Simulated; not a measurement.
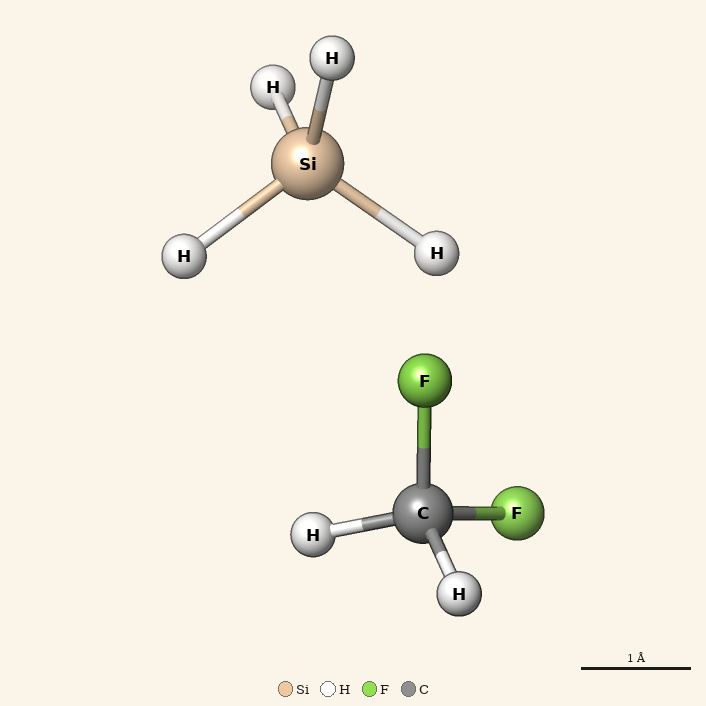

Starting geometry of the run.

Input:

```yaml
crystal:
  periodic: [false, false, false]
  atoms:
    - {symbol: Si, position_ang: [0.020200, -0.055400, -2.051900]}
    - {symbol: H, position_ang: [1.367000, -0.006200, -1.476200]}
    - {symbol: H, position_ang: [-0.433400, -1.442300, -2.086700]}
    - {symbol: H, position_ang: [0.073800, 0.480000, -3.413300]}
    - {symbol: H, position_ang: [-0.884100, 0.762200, -1.248700]}
    - {symbol: F, position_ang: [-0.842600, 1.007700, 1.701600]}
    - {symbol: C, position_ang: [0.028700, 0.061800, 2.100500]}
    - {symbol: F, position_ang: [-0.319000, -1.100000, 1.521300]}
    - {symbol: H, position_ang: [1.036600, 0.339900, 1.760200]}
    - {symbol: H, position_ang: [-0.047200, -0.047800, 3.193100]}
basis:
  gaussian: {orbitals: def2-SVP}
hamiltonian: {xc: pbe, dispersion: d4}
relax: {f_tol: 0.03, max_steps: 250}
```

Command:

```sh
dft run in.yaml --threads 4 --pin off --events-out ev --progress --plain --max-ram 9574MiB
```

Result (its end):

```
mean field -14426.83767452 eV, -530.1765056766 hartree, gradient 1.1e-5 eV, S^2 0.000000; 1 other end points of the search recorded, 0 dependent functions left out
the calculation of the forces begins
reference -14426.83770747 eV, -530.1765068877 hartree; 22, 22 occupied and 68, 68 virtual orbitals, 998 factors
Total energy: -14426.96079530 eV, -530.1810302819 hartree
Atom 0 at     0.040542    -0.089435    -1.859322 Å, force    -0.003749     0.002644     0.006972 eV/Å
Atom 1 at     1.411944    -0.245177    -1.261437 Å, force    -0.007865     0.000310    -0.006755 eV/Å
Atom 2 at    -0.662102    -1.415548    -1.883254 Å, force     0.004350     0.004620    -0.000088 eV/Å
Atom 3 at     0.182337     0.423705    -3.266423 Å, force     0.003388    -0.002711     0.001967 eV/Å
Atom 4 at    -0.748627     0.900709    -1.052100 Å, force     0.003813    -0.004586    -0.002669 eV/Å
Atom 5 at    -1.090489     0.894154     1.783855 Å, force     0.023976    -0.016508    -0.000617 eV/Å
Atom 6 at     0.007647     0.102439     1.901971 Å, force    -0.023280     0.005644    -0.014899 eV/Å
Atom 7 at    -0.165389    -1.022082     1.145915 Å, force     0.000541     0.012963     0.010395 eV/Å
Atom 8 at     0.899169     0.653908     1.523521 Å, force    -0.002861     0.001595     0.000859 eV/Å
Atom 9 at     0.124968    -0.202772     2.967174 Å, force     0.001686    -0.003970     0.004835 eV/Å
Dipole moment:     0.248782     0.057550     0.277831 e Å
```

The run behind this (10 atoms in its input) took 22 s of wall time on 4 threads of Arm Neoverse N1. The host was shared with other jobs. The program was a development build.
